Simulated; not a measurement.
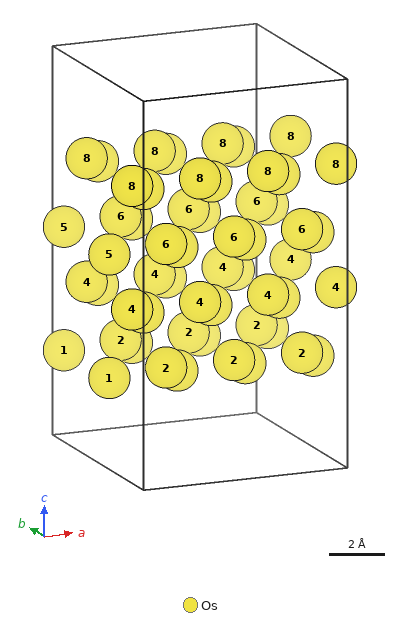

Figure 1. The input geometry (spheres-only view of the 3 × 2 repeat of the cell, with the vacuum cut short, seen slightly off an axis; atoms are numbered from 1 in the order of the input).

**Run report: Os, geometry relaxation (part 1 of 3)**

The run: geometry relaxation of Os (slab, 8 atoms in the cell). Method and program: DFT, PBEsol, PAW with the program's default frozen-core files, scalar-relativistic, no spin polarisation.

It belongs to a series of runs on one base structure; here: atoms relaxed, PAW files. Figures and captions count atoms from 1; the log counts them from 0 in places.

Input file:
```yaml
crystal:
  lattice:
    - [2.7280715186, 0.0, 0.0]
    - [0.0, 4.3114586305, 0.0]
    - [0.0, 0.0, 23.8753]
  atoms:
    - { symbol: Os, position: [0.0, 0.75, 0.3350750748] }
    - { symbol: Os, position: [0.5, 0.25, 0.3680600601] }
    - { symbol: Os, position: [0.5, 0.75, 0.43403003] }
    - { symbol: Os, position: [0.0, 0.25, 0.4670150147] }
    - { symbol: Os, position: [0.0, 0.75, 0.5329849853] }
    - { symbol: Os, position: [0.5, 0.25, 0.56596997] }
    - { symbol: Os, position: [0.5, 0.75, 0.6319399399] }
    - { symbol: Os, position: [0.0, 0.25, 0.6649249252] }
kpoints:
  mp_grid: { grid: [15, 10, 1] }
scf:
  occupations: { method: fermi_dirac, width: 0.08 }
hamiltonian:
  xc: pbesol
  pseudopotentials: { kind: paw }
output:
  forces: true
  stress: true
  eigenvalues: true
  write_density: true
  write_potential: true
  elf: true
  volumetric_format: npy
relax:
  f_tol: 0.01
  max_steps: 40
efield:
  axis: 3
  amplitude: 0
  dipole_correction: true
```

Hardware: 3 threads of Arm Neoverse V2, 24 GiB of memory available, shared host.

Launch command:
```bash
dft run input.yaml --threads 3 --pin off --max-ram 8192MiB --backend cpu --events-out ev --progress --plain --runs-dir out
```

The program's output:
```
Warning: output.stress: scf.convergence.dr2_threshold = 1e-7 eV (the SCF's general default) is looser than the 8e-10 eV advised for a printed stress (1e-10 eV for each atom of the cell: 8). What an SCF threshold leaves in a stress goes as its square root, and in the free energy as the threshold itself, and one threshold admits the most on a small cell: of the crystals measured, under no hybrid functional and no lock of the moments, on runs that ended without the residual-converged pass, on stresses that held no estimate of that error, the worst erred by over 100 MPa in a component at 1e-7 eV an atom and by under 5 at 1e-10. Every solve of this run answers to scf.convergence.dr2_threshold, and the tensor of one is reported: a single SCF on the reported geometry and on this run's grids (its basis.xc_grid and basis.ecutrho_ratio typed), with scf.convergence.dr2_threshold at 8e-10 eV or tighter, prints it and tightens no other solve. Else set scf.convergence.dr2_threshold to 8e-10 eV or tighter. The threshold is an SCF's pass mark: one that does not reach it within its budget of iterations ends unconverged, or closes short of it on a stop that the run arms, and scf.convergence.dr2_threshold's page says what that costs each kind of run
Engine: dft, aarch64-unknown-linux-gnu
Pseudopotentials: kind: paw
Pseudopotential: Os, paw, valence charge 16, recommended cutoff 420 eV (normal), Os.paw
Functional definition: PBEsol
  exchange = pbesol_x
  correlation = pbesol_c
Crystal: 8 atoms, lattice volume = 280.821 Å³
Basis set: ecut = 420 eV, 5565 PW (Γ), exchange–correlation on 40×60×320 points (8 copies of the dense FFT grid, shifted against one another)
Bands: 77, of which v1, the nominal top of the filled ones, is band 64 counted from 1 (63 counted from 0)
Symmetry: 4 space group operations
k-points: 48 of 150
Non-local potential: Os, projectors of the file, l = 0: 3, l = 1: 2, l = 2: 2, l = 3: 1
PAW form: soft (Blöchl's): semilocal exchange-correlation on the pseudo side does not see the compensation charge
PAW frozen core: Os, regenerated for the run's functional, and the local potential with it (the file was generated under x = pbe(κ = 0.804, μ = 0.2195149727645171), c = pbe(β = 0.06672455060314922))
PAW one-centre angular grid: Os, 590 points (default); XC on 64 Gauss nodes
Initial density: superposition of atomic densities (neutral atoms: chi_scale 0, normalization atom), corrected by the library's trained network
Initial wavefunctions: pseudopotential atomic-orbital guess
Functional: x = pbesol(κ = 0.804, μ = 0.12345679012345678), c = pbesol(β = 0.046)
SCF iter   1: F=—  HF=-90002.754755 eV  |F-HF|=—  |Δ(HF+E_count)|=         —  Δρ=1.30e-2  dr2=4.08e0  ethr=1.77e-3  p=-0.000 e·Å  D=-4.27e-15 V/Å  ΔV_dip=0.00 eV  dr2_dipole=4.14e-9  V_vac-E_F(+/−)=5.28/5.28 eV  ⟨swp⟩=8.8  Hψ=18076  notcnv=0  defer=4
efield: sawtooth ramp at fractional position 0.9500 (placed from the atoms, in the widest stretch of the axis that holds none; the zero of the levels goes with the place), width 0.1000; the density the first Hamiltonian is built on has a dipole p = -0.000 e·Å; the dipole correction subtracts the counter field D = -4.27e-15 V/Å, which shifts the + side's vacuum level by +0.00 eV against the − side's; the planar-averaged density in the ramp window peaks in size at 1.0e-4 e/Å³
preconditioner: auto → LDOS  [metal: Δε(μ)=0.008 eV  Ē_g=5.510 eV  σ=0.080 eV  W_gap=0.03  n_scr=58 (ndim 8)  ℏωp=17.7 eV  f_vac=0.535  D(μ)=8.21/eV (n_scr^D=42)  β→1.0]
SCF iter   2: F=—  HF=-90002.637394 eV  |F-HF|=—  |Δ(HF+E_count)|=   1.17e-1  Δρ=4.10e-3  dr2=5.78e-2  ethr=1.77e-3  p=-0.000 e·Å  D=-6.14e-7 V/Å  ΔV_dip=0.00 eV  dr2_dipole=3.27e-9  V_vac-E_F(+/−)=5.25/5.25 eV  ⟨swp⟩=2.0  Hψ=4691  notcnv=0  defer=12
SCF iter   3: F=—  HF=-90002.631923 eV  |F-HF|=—  |Δ(HF+E_count)|=   5.47e-3  Δρ=1.66e-3  dr2=1.88e-2  ethr=4.51e-5  p=-0.000 e·Å  D=-4.63e-7 V/Å  ΔV_dip=0.00 eV  dr2_dipole=1.41e-9  V_vac-E_F(+/−)=5.24/5.24 eV  ⟨swp⟩=2.7  Hψ=7915  notcnv=0  defer=14
SCF iter   4: F=—  HF=-90002.628545 eV  |F-HF|=—  |Δ(HF+E_count)|=   3.38e-3  Δρ=6.47e-4  dr2=4.55e-3  ethr=1.47e-5  p=-0.000 e·Å  D=-1.99e-7 V/Å  ΔV_dip=0.00 eV  dr2_dipole=1.40e-11  V_vac-E_F(+/−)=5.22/5.22 eV  ⟨swp⟩=2.5  Hψ=5831  notcnv=0  defer=14
SCF iter   5: F=—  HF=-90002.628211 eV  |F-HF|=—  |Δ(HF+E_count)|=   3.34e-4  Δρ=1.38e-4  dr2=2.20e-4  ethr=3.55e-6  p=-0.000 e·Å  D=-1.68e-7 V/Å  ΔV_dip=0.00 eV  dr2_dipole=6.30e-13  V_vac-E_F(+/−)=5.21/5.21 eV  ⟨swp⟩=2.3  Hψ=5333  notcnv=0  defer=14
SCF iter   6: F=—  HF=-90002.628074 eV  |F-HF|=—  |Δ(HF+E_count)|=   1.37e-4  Δρ=4.32e-5  dr2=2.65e-5  ethr=1.72e-7  p=-0.000 e·Å  D=-7.19e-8 V/Å  ΔV_dip=0.00 eV  dr2_dipole=7.70e-12  V_vac-E_F(+/−)=5.21/5.21 eV  ⟨swp⟩=2.1  Hψ=5670  notcnv=0  defer=14
iter 7 did not close the SCF: its close was put off until two iterations running show no level that it waits for move by more than its bar (scf_convergence_deferred on its scf_iter line)
SCF iter   7: F=-90002.628075 eV  HF=-90002.628075 eV  |F-HF|=5.89e-7  |Δ(HF+E_count)|=   8.15e-7  Δρ=2.03e-5  dr2=2.45e-6  ethr=1.95e-9  p=-0.000 e·Å  D=-3.03e-8 V/Å  ΔV_dip=0.00 eV  dr2_dipole=2.30e-12  V_vac-E_F(+/−)=5.21/5.21 eV  ⟨swp⟩=16.0  Hψ=37976  notcnv=0
iter 8 did not close the SCF: its close was put off until two iterations running show no level that it waits for move by more than its bar (scf_convergence_deferred on its scf_iter line)
SCF iter   8: F=-90002.628076 eV  HF=-90002.628076 eV  |F-HF|=2.50e-7  |Δ(HF+E_count)|=   5.95e-7  Δρ=8.69e-6  dr2=6.02e-7  ethr=1.91e-9  p=-0.000 e·Å  D=-1.35e-8 V/Å  ΔV_dip=0.00 eV  dr2_dipole=4.61e-14  V_vac-E_F(+/−)=5.20/5.20 eV  ⟨swp⟩=10.7  Hψ=32586  notcnv=0
SCF iter   9: F=-90002.628076 eV  HF=-90002.628076 eV  |F-HF|=4.70e-8  |Δ(HF+E_count)|=   8.72e-8  Δρ=3.10e-6  dr2=3.31e-8  ethr=4.70e-10  p=-0.000 e·Å  D=-5.27e-9 V/Å  ΔV_dip=0.00 eV  dr2_dipole=6.65e-14  V_vac-E_F(+/−)=5.20/5.20 eV  ⟨swp⟩=10.1  Hψ=30619  notcnv=0
SCF 1 converged in 9 iterations: F = -90002.628076 eV  dr2 = 3.31e-8
  greatest PAW one-centre occupation: 1.000 electrons in one spin orbital (limit 2), on the Os atom at site 4 (counted from 0), in its partial waves of l = 0
relax step   1: F+E_penalty+E_count = -90002.62807593 eV  Δ(F+E_penalty+E_count) = +0.000e0 eV  max|allowed force component| = 1.582e0 eV/Å  Δτ_max = 0.0000 Å  (9 SCF iters, dr2 threshold 2.50e-6 eV, accepted)
Initial density: handed on by an earlier stage of this run
Initial wavefunctions: those handed on with the density
iter 1 solved again at ethr=4.14e-4 eV; its pass at ethr=3.10e-3 eV (dr2=5.30e-1 eV) is discarded
SCF iter   1: F=—  HF=-90002.838494 eV  |F-HF|=—  |Δ(HF+E_count)|=         —  Δρ=1.14e-2  dr2=5.16e-1  ethr=4.14e-4  p=-0.000 e·Å  D=-5.27e-9 V/Å  ΔV_dip=0.00 eV  dr2_dipole=8.65e-13  V_vac-E_F(+/−)=5.23/5.23 eV  ⟨swp⟩=2.0  Hψ=15071  notcnv=0  defer=17
efield: sawtooth ramp at fractional position 0.9500 (handed on by an earlier solve), width 0.1000; the density the first Hamiltonian is built on has a dipole p = -0.000 e·Å; the dipole correction subtracts the counter field D = -5.27e-9 V/Å, which shifts the + side's vacuum level by +0.00 eV against the − side's; the planar-averaged density in the ramp window peaks in size at 8.9e-6 e/Å³
preconditioner: auto → LDOS  [metal: Δε(μ)=0.005 eV  Ē_g=5.694 eV  σ=0.080 eV  W_gap=0.02  n_scr=58 (ndim 8)  ℏωp=17.7 eV  f_vac=0.546  D(μ)=7.26/eV (n_scr^D=42)  β→1.0]
SCF iter   2: F=—  HF=-90002.831461 eV  |F-HF|=—  |Δ(HF+E_count)|=   7.03e-3  Δρ=6.32e-3  dr2=3.29e-1  ethr=4.03e-4  p=-0.000 e·Å  D=-7.57e-8 V/Å  ΔV_dip=0.00 eV  dr2_dipole=3.77e-10  V_vac-E_F(+/−)=5.08/5.08 eV  ⟨swp⟩=3.3  Hψ=7269  notcnv=0  defer=17
SCF iter   3: F=—  HF=-90002.768311 eV  |F-HF|=—  |Δ(HF+E_count)|=   6.32e-2  Δρ=2.05e-3  dr2=3.45e-2  ethr=2.57e-4  p=-0.000 e·Å  D=-1.04e-8 V/Å  ΔV_dip=0.00 eV  dr2_dipole=3.41e-10  V_vac-E_F(+/−)=5.16/5.16 eV  ⟨swp⟩=2.6  Hψ=6812  notcnv=0  defer=25
SCF iter   4: F=—  HF=-90002.760902 eV  |F-HF|=—  |Δ(HF+E_count)|=   7.41e-3  Δρ=5.21e-4  dr2=7.83e-4  ethr=2.70e-5  p=0.000 e·Å  D=3.70e-8 V/Å  ΔV_dip=-0.00 eV  dr2_dipole=3.27e-11  V_vac-E_F(+/−)=5.15/5.15 eV  ⟨swp⟩=2.7  Hψ=6292  notcnv=0  defer=26
SCF iter   5: F=—  HF=-90002.761187 eV  |F-HF|=—  |Δ(HF+E_count)|=   2.86e-4  Δρ=2.06e-4  dr2=2.00e-4  ethr=6.12e-7  p=0.000 e·Å  D=6.66e-8 V/Å  ΔV_dip=-0.00 eV  dr2_dipole=5.32e-13  V_vac-E_F(+/−)=5.15/5.15 eV  ⟨swp⟩=3.1  Hψ=7472  notcnv=0  defer=26
SCF iter   6: F=-90002.761247 eV  HF=-90002.761251 eV  |F-HF|=4.12e-6  |Δ(HF+E_count)|=   6.40e-5  Δρ=7.03e-5  dr2=2.16e-5  ethr=7.81e-8  p=-0.000 e·Å  D=-1.18e-8 V/Å  ΔV_dip=0.00 eV  dr2_dipole=4.63e-13  V_vac-E_F(+/−)=5.15/5.15 eV  ⟨swp⟩=18.0  Hψ=41338  notcnv=0
SCF 2 converged in 6 iterations: F = -90002.761247 eV  dr2 = 2.16e-5
  greatest PAW one-centre occupation: 1.000 electrons in one spin orbital (limit 2), on the Os atom at site 2 (counted from 0), in its partial waves of l = 0
relax step   2: F+E_penalty+E_count = -90002.76124728 eV  Δ(F+E_penalty+E_count) = -1.332e-1 eV  max|allowed force component| = 1.196e0 eV/Å  Δτ_max = 0.1948 Å  (6 SCF iters, dr2 threshold 1.00e-4 eV, accepted)
SCF iter   1: F=—  HF=-90002.872277 eV  |F-HF|=—  |Δ(HF+E_count)|=         —  Δρ=4.33e-3  dr2=7.35e-2  ethr=4.70e-4  p=-0.000 e·Å  D=-1.18e-8 V/Å  ΔV_dip=0.00 eV  dr2_dipole=5.60e-11  V_vac-E_F(+/−)=5.13/5.13 eV  ⟨swp⟩=4.9  Hψ=8350  notcnv=0  defer=28
efield: sawtooth ramp at fractional position 0.9500 (handed on by an earlier solve), width 0.1000; the density the first Hamiltonian is built on has a dipole p = -0.000 e·Å; the dipole correction subtracts the counter field D = -1.18e-8 V/Å, which shifts the + side's vacuum level by +0.00 eV against the − side's; the planar-averaged density in the ramp window peaks in size at 7.9e-6 e/Å³
preconditioner: auto → LDOS  [metal: Δε(μ)=0.007 eV  Ē_g=5.619 eV  σ=0.080 eV  W_gap=0.02  n_scr=58 (ndim 8)  ℏωp=17.7 eV  f_vac=0.542  D(μ)=8.11/eV (n_scr^D=42)  β→1.0]
SCF iter   2: F=—  HF=-90002.865205 eV  |F-HF|=—  |Δ(HF+E_count)|=   7.07e-3  Δρ=2.08e-3  dr2=2.63e-2  ethr=5.75e-5  p=0.000 e·Å  D=1.20e-7 V/Å  ΔV_dip=-0.00 eV  dr2_dipole=6.99e-11  V_vac-E_F(+/−)=5.16/5.16 eV  ⟨swp⟩=3.4  Hψ=8239  notcnv=0  defer=25
SCF iter   3: F=—  HF=-90002.860797 eV  |F-HF|=—  |Δ(HF+E_count)|=   4.41e-3  Δρ=7.05e-4  dr2=4.23e-3  ethr=2.05e-5  p=0.000 e·Å  D=1.99e-8 V/Å  ΔV_dip=-0.00 eV  dr2_dipole=2.14e-12  V_vac-E_F(+/−)=5.14/5.14 eV  ⟨swp⟩=2.3  Hψ=6005  notcnv=0  defer=25
SCF iter   4: F=—  HF=-90002.859885 eV  |F-HF|=—  |Δ(HF+E_count)|=   9.12e-4  Δρ=1.96e-4  dr2=1.22e-4  ethr=3.30e-6  p=0.000 e·Å  D=1.13e-8 V/Å  ΔV_dip=-0.00 eV  dr2_dipole=1.64e-11  V_vac-E_F(+/−)=5.15/5.15 eV  ⟨swp⟩=3.0  Hψ=6457  notcnv=0  defer=25
SCF iter   5: F=-90002.859904 eV  HF=-90002.859906 eV  |F-HF|=2.34e-6  |Δ(HF+E_count)|=   2.15e-5  Δρ=7.71e-5  dr2=2.51e-5  ethr=6.98e-8  p=0.000 e·Å  D=4.63e-9 V/Å  ΔV_dip=-0.00 eV  dr2_dipole=4.98e-13  V_vac-E_F(+/−)=5.15/5.15 eV  ⟨swp⟩=17.7  Hψ=41741  notcnv=0
SCF 3 converged in 5 iterations: F = -90002.859904 eV  dr2 = 2.51e-5
relax step   3: F+E_penalty+E_count = -90002.85990401 eV  Δ(F+E_penalty+E_count) = -9.866e-2 eV  max|allowed force component| = 8.504e-2 eV/Å  Δτ_max = 0.0607 Å  (5 SCF iters, dr2 threshold 8.93e-5 eV, accepted)
```

The run behind this (8 atoms in its input) took 3.7 min of wall time on 3 threads of Arm Neoverse V2. The machine was shared, and the program was a development build.
